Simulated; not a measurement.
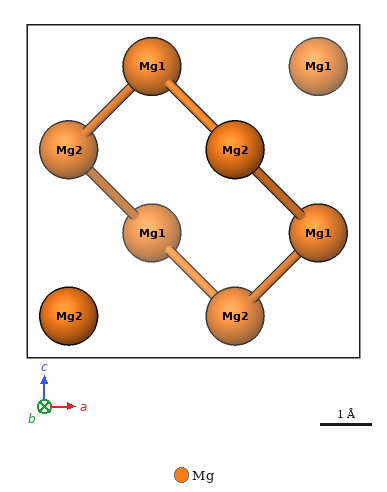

The structure as given in the input (ball-and-stick view of the cell 4 times as large as that of the calculation, set on its symmetry axes, along the b axis; atoms are numbered from 1 in the order of the input). An atom can appear more than once, as a periodic image.

## Run report: Mg, single-point calculation

Mg (Fd-3m, 2 atoms in the cell), computed with DFT, LDA, plane waves, PAW, no spin polarisation.

Figures and captions count atoms from 1; the log counts them from 0 in places.

**The program's output**
```
Warning: scf.convergence.dr2_threshold = 1e-4 eV is looser than this run's default, which is 1e-7 eV or tighter. The error in the forces grows as the threshold's square root, so leave the key out unless less accurate forces are enough
Warning: output.stress: scf.convergence.dr2_threshold = 1e-4 eV is looser than the 2e-10 eV advised for a printed stress (1e-10 eV for each atom of the cell: 2). What an SCF threshold leaves in a stress goes as its square root, and in the free energy as the threshold itself, and one threshold admits the most on a small cell: of the crystals measured, under no hybrid functional and no lock of the moments, on runs that ended without the residual-converged pass, on stresses that held no estimate of that error, the worst erred by over 100 MPa in a component at 1e-7 eV an atom and by under 5 at 1e-10. Set scf.convergence.dr2_threshold to 2e-10 eV or tighter. The threshold is an SCF's pass mark: one that does not reach it within its budget of iterations ends unconverged, or closes short of it on a stop that the run arms, and scf.convergence.dr2_threshold's page says what that costs each kind of run
Engine: dft, aarch64-unknown-linux-gnu
Pseudopotentials: kind: paw
Pseudopotential: Mg, paw, valence charge 10, recommended cutoff 420 eV (normal), Mg.paw
Functional definition: SPW92
  exchange = slater_x
  correlation = pw_c
Crystal: 2 atoms, lattice volume = 71.333 Å³
Basis set: ecut = 420 eV, 1411 PW (Γ)
Bands: 14, of which v1, the nominal top of the filled ones, is band 10 counted from 1 (9 counted from 0)
Symmetry: 48 space group operations
Space group: Fd-3m (ITA 227), of the structure as read, at distance tolerance 4.1e-5 Å
k-points: 72 of 1728
Non-local potential: Mg, projectors of the file, l = 0: 3, l = 1: 2, l = 2: 1
PAW form: soft (Blöchl's): semilocal exchange-correlation on the pseudo side does not see the compensation charge
PAW frozen core: Mg, regenerated for the run's functional, and the local potential with it (the file was generated under x = pbe(κ = 0.804, μ = 0.2195149727645171), c = pbe(β = 0.06672455060314922))
PAW one-centre angular grid: Mg, 110 points (default); XC on 64 Gauss nodes
Initial density: superposition of atomic densities (neutral atoms: chi_scale 0, normalization atom), corrected by the library's trained network
Initial wavefunctions: pseudopotential atomic-orbital guess
Functional: x = slater, c = lda
SCF iter   1: F=—  HF=-3801.582778 eV  |F-HF|=—  |Δ(HF+E_count)|=         —  Δρ=4.75e-3  dr2=5.88e-3  ethr=1.77e-3  ⟨swp⟩=10.8  Hψ=5650  notcnv=0
preconditioner: auto → Kerker (q_TF=auto, 2.207 Å⁻¹)  [metal: Δε(μ)=0.004 eV  Ē_g=5.191 eV  σ=0.005 eV  W_gap=0.50  n_scr=14 (ndim 8)  ℏωp=8.8 eV  f_vac=0.000  D(μ)=12.31/eV (n_scr^D=180)]
SCF iter   2: F=—  HF=-3801.576391 eV  |F-HF|=—  |Δ(HF+E_count)|=   6.39e-3  S|Δr|=    0.00e0  Δρ=1.71e-3  dr2=1.54e-3  ethr=2.94e-5  ⟨swp⟩=3.8  Hψ=2921  notcnv=0  defer=6
preconditioner: auto → none  [insulator: Δε(μ)=0.004 eV  Ē_g=5.191 eV  σ=0.005 eV  W_gap=0.52  n_scr=14 (ndim 8)  ℏωp=8.8 eV  f_vac=0.000  D(μ)=11.99/eV (n_scr^D=180)  ε∞_Penn≈3.9]
iter 3 solved again at ethr=3.48e-7 eV; its pass at ethr=7.69e-6 eV (dr2=6.96e-5 eV) is discarded
SCF iter   3: F=—  HF=-3801.575772 eV  |F-HF|=—  |Δ(HF+E_count)|=   6.19e-4  S|Δr|=    0.00e0  Δρ=3.16e-4  dr2=6.84e-5  ethr=3.48e-7  ⟨swp⟩=2.3  Hψ=4126  notcnv=0  defer=10
SCF iter   4: F=-3801.575780 eV  HF=-3801.575779 eV  |F-HF|=5.89e-7  |Δ(HF+E_count)|=   7.04e-6  S|Δr|=    0.00e0  Δρ=3.76e-5  dr2=7.00e-7  ethr=3.42e-7  ⟨swp⟩=3.1  Hψ=2162  notcnv=0  defer=4
SCF 1 converged in 4 iterations: F = -3801.575780 eV  dr2 = 7.00e-7
  Residual-converged pass: ⟨swp⟩=7.6  Hψ=4673  notcnv=0  max |occ|·‖R‖ = 9.7e-9 eV (tolerance 1.0e-8 eV)  dr2=7.11e-7  dr2_onsite=5.82e-8  max |Δocc| = 7.4e-7
  greatest PAW one-centre occupation: 1.000 electrons in one spin orbital (limit 2), on the Mg atom at site 1 (counted from 0), in its partial waves of l = 1
```

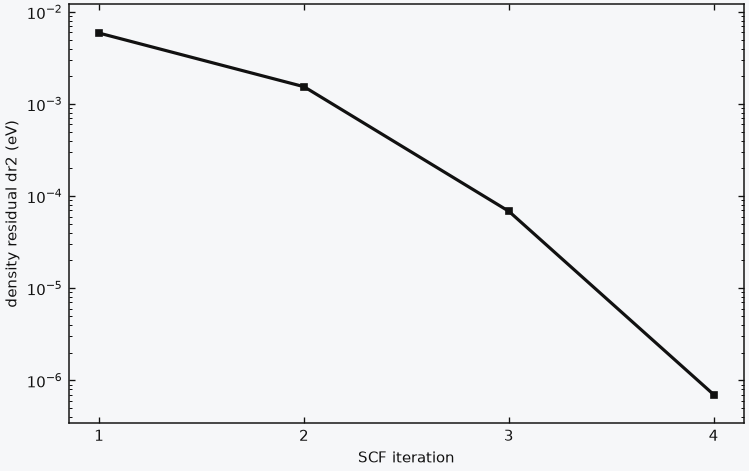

Convergence of the self-consistent field: density residual dr2 against the SCF iteration. The residual falls at every step.

```
SCF converged after 4 iterations
Stability not checked: this state was not tested for a lower state beside it, because cold or Methfessel-Paxton smearing, or corrected tetrahedra, fill the levels in a way that the test cannot read (fill_not_monotonic; see scf.lower_state_search)
Free energy (F): -3801.575780 eV
Harris-Foulkes:  -3801.575779 eV  (|F-HF|=5.89e-7)
Internal energy: -3801.575695 eV  (E = F + TS)
E sigma→0 (E₀):  -3801.575751 eV
Entropy (-TS):   -0.000085 eV (-0.043 meV/atom)
Fermi energy:    2.288978 eV
--- Per-component energies (eV) ---
  E_band       = -782.188454
  E_kinetic    = 148.464988
  E_local      = -3742.821748  (includes V_loc(G=0)·N_el)
  E_nonlocal   = 194.999391
  E_hartree    = 1373.622963
  E_xc         = -54.372026
  E_vxc        = -70.669288  (∫ρ·V_xc dr)
  E_paw        = -543.535755  (= ΣΔE_a)
  E_vpaw       = -59.415942  (= ΣTr[D̂ρ^β])
  E_aug_tail   = 0.000001  (compensation charges beyond the density's cutoff)
  E_ewald      = -1178.234465
  E_core_change = 0.300959  (= ΣΔE_core)
  E_smearing   = -0.000085  (= −TS)
  E_closure    = -0.000000  (closes the sum)
  Σ components = -3801.575780   (vs F -3801.575780, Δ=0.00e0)
--- Forces (eV/Å), atoms counted from 1 ---
  atom   1  Mg     0.00000000     0.00000000    -0.00000000
  atom   2  Mg     0.00000000    -0.00000000     0.00000000
  max |Σ_I F_I| component: 5.55e-17 eV/Å
--- Stress (GPa, compression-positive) ---
        0.763452       0.000000       0.000000
       -0.000000       0.763452       0.000000
       -0.000000       0.000000       0.763452
  P = ⅓ Tr σ = 0.7635 GPa (7.635 kbar)
--- Band table (eV; the first three rows and the last of 72) ---
  k-point 0: bands = ["-73.3310", "-73.3212", "-40.7723", "-40.7723", "-40.7723", "-40.7416", "-40.7416", "-40.7416", "-3.0126", "5.7487", "5.7487", "5.7487", "6.8117", "6.8117"]
  k-point 1: bands = ["-73.3309", "-73.3213", "-40.7725", "-40.7725", "-40.7721", "-40.7418", "-40.7414", "-40.7414", "-2.9439", "5.0180", "5.5929", "5.5929", "7.0074", "7.0279"]
  k-point 2: bands = ["-73.3305", "-73.3217", "-40.7730", "-40.7730", "-40.7718", "-40.7422", "-40.7409", "-40.7409", "-2.7391", "3.8383", "5.3254", "5.3254", "6.9555", "7.3738"]
  k-point 71: bands = ["-73.3261", "-73.3261", "-40.7778", "-40.7778", "-40.7571", "-40.7571", "-40.7363", "-40.7363", "0.4170", "0.4170", "2.1396", "2.1396", "7.6373", "7.6373"]
--- Löwdin populations: 2 sites ---
  site symbol       q [e]
     0     Mg      9.6320
     1     Mg      9.6320
  spilling = 0.036797 (of n_electrons = 20.000000)
```

**File rho_z.tsv**
```
# z_ang	rho[e/angstrom^3]
# format = dft-planar-average/11
# lattice	0.000000000	3.291704002	3.291704002
# lattice	3.291704002	0.000000000	3.291704002
# lattice	3.291704002	3.291704002	0.000000000
# sites	2
# site	12	-0.822926001	-0.822926001	-0.822926001
# site	12	0.822926001	0.822926001	0.822926001
0.000000	2.905640e-1
0.145474	3.581659e-1
0.290948	5.213000e-1
0.436422	6.836975e-1
0.581897	7.478838e-1
0.727371	6.725534e-1
0.872845	4.955978e-1
1.018319	3.020209e-1
1.163793	1.611830e-1
1.309267	8.902857e-2
1.454741	6.173543e-2
1.600216	5.198946e-2
1.745690	4.711873e-2
1.891164	4.419161e-2
2.036638	4.238072e-2
2.182112	4.134432e-2
2.327586	4.102022e-2
2.473060	4.134432e-2
2.618534	4.238072e-2
2.764009	4.419161e-2
2.909483	4.711873e-2
3.054957	5.198946e-2
3.200431	6.173543e-2
3.345905	8.902857e-2
3.491379	1.611830e-1
3.636853	3.020209e-1
3.782328	4.955978e-1
3.927802	6.725534e-1
4.073276	7.478838e-1
4.218750	6.836975e-1
4.364224	5.213000e-1
4.509698	3.581659e-1
```

**File v_z.tsv**
```
# z_ang	v_es[eV]	v_tot[eV]
# format = dft-planar-average/11
# xc	lda
# density_cutoff_ev	1680
# datasets	Mg=:simpson_from_first_knot:soft:shift=-2528677
# lattice	0.000000000	3.291704002	3.291704002
# lattice	3.291704002	0.000000000	3.291704002
# lattice	3.291704002	3.291704002	0.000000000
# sites	2
# site	12	-0.822926001	-0.822926001	-0.822926001
# site	12	0.822926001	0.822926001	0.822926001
0.000000	-2.892569e0	-1.106253e1
0.145474	-2.976885e0	-1.112870e1
0.290948	-3.154707e0	-1.125430e1
0.436422	-3.238376e0	-1.125409e1
0.581897	-3.027692e0	-1.092334e1
0.727371	-2.416989e0	-1.014657e1
0.872845	-1.435184e0	-8.947454e0
1.018319	-2.079734e-1	-7.457471e0
1.163793	1.080613e0	-5.878156e0
1.309267	2.243765e0	-4.423535e0
1.454741	3.168046e0	-3.236977e0
1.600216	3.848217e0	-2.344625e0
1.745690	4.349401e0	-1.684907e0
1.891164	4.727004e0	-1.193224e0
2.036638	4.993895e0	-8.474054e-1
2.182112	5.151914e0	-6.421116e-1
2.327586	5.204636e0	-5.735685e-1
2.473060	5.151914e0	-6.421116e-1
2.618534	4.993895e0	-8.474054e-1
2.764009	4.727004e0	-1.193224e0
2.909483	4.349401e0	-1.684907e0
3.054957	3.848217e0	-2.344625e0
3.200431	3.168046e0	-3.236977e0
3.345905	2.243765e0	-4.423535e0
3.491379	1.080613e0	-5.878156e0
3.636853	-2.079734e-1	-7.457471e0
3.782328	-1.435184e0	-8.947454e0
3.927802	-2.416989e0	-1.014657e1
4.073276	-3.027692e0	-1.092334e1
4.218750	-3.238376e0	-1.125409e1
4.364224	-3.154707e0	-1.125430e1
4.509698	-2.976885e0	-1.112870e1
```

The run was set up as follows.

**The input**
```yaml
crystal:
  lattice:
    - [0.0, 3.2917040022, 3.2917040022]
    - [3.2917040022, 0.0, 3.2917040022]
    - [3.2917040022, 3.2917040022, 0.0]
  atoms:
    - { symbol: Mg, position: [-0.125, -0.125, -0.125] }
    - { symbol: Mg, position: [0.125, 0.125, 0.125] }
kpoints:
  mp_grid: { grid: [12, 12, 12] }
scf:
  occupations: { method: cold, width: 0.005 }
  convergence: { dr2_threshold: 0.0001 }
  eigensolver: { kind: davidson }
hamiltonian:
  xc: lda
  pseudopotentials: { kind: paw }
output:
  forces: true
  stress: true
  eigenvalues: true
  populations: true
  write_density: true
  write_potential: true
  elf: true
  volumetric_format: npy
```

Launch command:
```bash
dft run input.yaml --threads 1 --pin off --max-ram 2048MiB --backend cpu --events-out ev --progress --plain --runs-dir out
```

**Key numbers**

- outcome: converged
- space group (tolerance 0.01 Å): Fd-3m (227)
- electrons treated: 20
- free energy: −3801.5758 eV
- Fermi energy: 2.289 eV
- pressure: 0.76 GPa
- largest force (length of the vector): under 0.001 eV/Å
- hardware: 1 thread of Arm Neoverse V2, 112 GiB of memory available, shared host
- wall time: 4.1 s
- peak memory: 0.3 GiB

**Notes**

Settings chosen away from the usual ones: scf.convergence.dr2_threshold = 0.0001, scf.eigensolver.kind = "davidson", scf.occupations.method = "cold", scf.occupations.width = 0.005. These settings are looser than, or depart from, a standard set-up, so the numbers are not reference values for this system. The program warns: the SCF threshold is loose for the printed forces; the SCF threshold is looser than advised for the printed stress.
